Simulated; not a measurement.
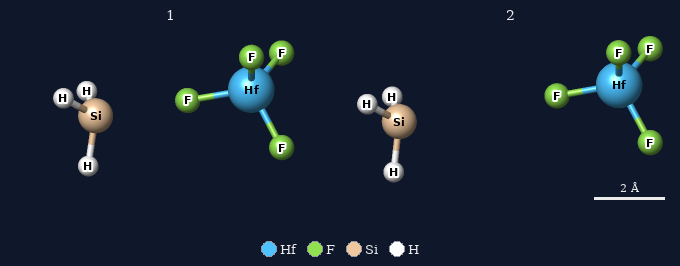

Two geometries of HfSiH₃F₄ (multiplicity 2), drawn at one scale. One is the start of a relaxation, the other its converged end. Style: ball-and-stick. Shown at a tilt.

Method: UHF/def2-SVP. Set-up: collinear spin; force threshold 0.03 eV/Å; at most 50 steps.

> Which geometry has the lower energy?

Structure 2 is the relaxed one. The run was meant to prepare an end point of a later path (reaction) calculation, from a guessed geometry; whether the relaxed structure still is that end point isn't judged here. The largest moves after the best rigid fit, 1.11 Å, are those of Si and H atoms. By element the largest moves are Si 1.11 Å, H 1.10 Å, F 0.89 Å, Hf 0.85 Å. Among the contacts that change: F–Hf 1.952 → 1.910 Å, H–Si 1.486 → 1.481 Å. The energy falls by 6.31 kcal/mol in 10 geometry steps. Largest force component: 1.5 eV/Å at the start, 0.0014 eV/Å at the end.

Limits of the set-up: the start holds two separate molecules, 2.8 Å apart at their closest, whose relative position is a soft coordinate and is computed without a dispersion correction; Hartree-Fock leaves out electron correlation.

The run behind this (9 atoms in its input) took 6.9 s on 4 threads of AMD EPYC 9R45 (Zen 5), with a peak memory of 0.39 GiB. Command: `dft run input.yaml --threads 4 --pin off --max-ram 5120MiB --backend cpu --events-out ev --progress --plain --runs-dir out`. The host was shared, so the time is rough. The program was a development build.
